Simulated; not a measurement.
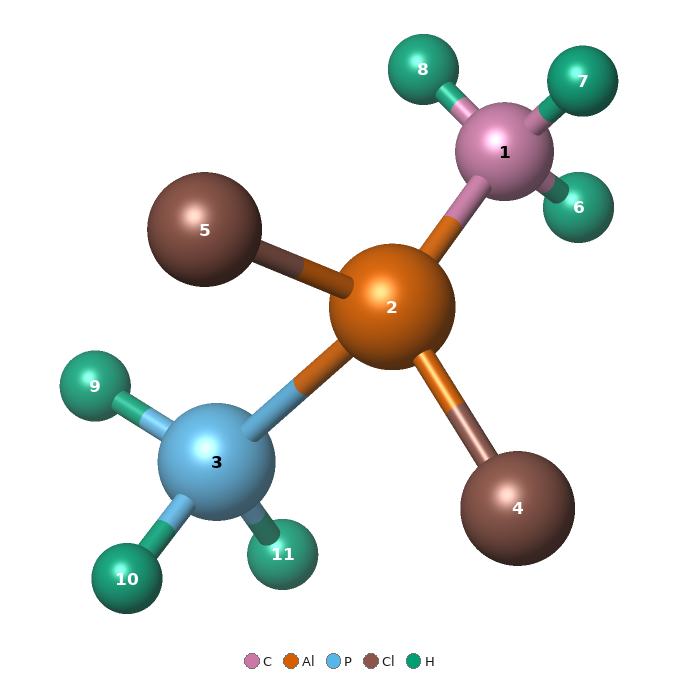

Numbered structure. The geometry was computed by an optimisation with PBE0-D4/def2-TZVP.

Which atoms are bonded, and how long are the bonds?

```json
{"bond": "C1–Al2", "length (Å)": "1.940"}
{"bond": "C1–H6", "length (Å)": "1.093"}
{"bond": "C1–H7", "length (Å)": "1.095"}
{"bond": "C1–H8", "length (Å)": "1.093"}
{"bond": "Al2–P3", "length (Å)": "2.518"}
{"bond": "Al2–Cl4", "length (Å)": "2.130"}
{"bond": "Al2–Cl5", "length (Å)": "2.130"}
{"bond": "P3–H9", "length (Å)": "1.409"}
{"bond": "P3–H10", "length (Å)": "1.407"}
{"bond": "P3–H11", "length (Å)": "1.409"}
```

Timing: the PBE0-D4/def2-TZVP relaxation behind this (11 atoms in its input) needed 37 s of wall time on 4 threads of Arm Neoverse V2. The host was shared, so the time is rough. The program was a development build.
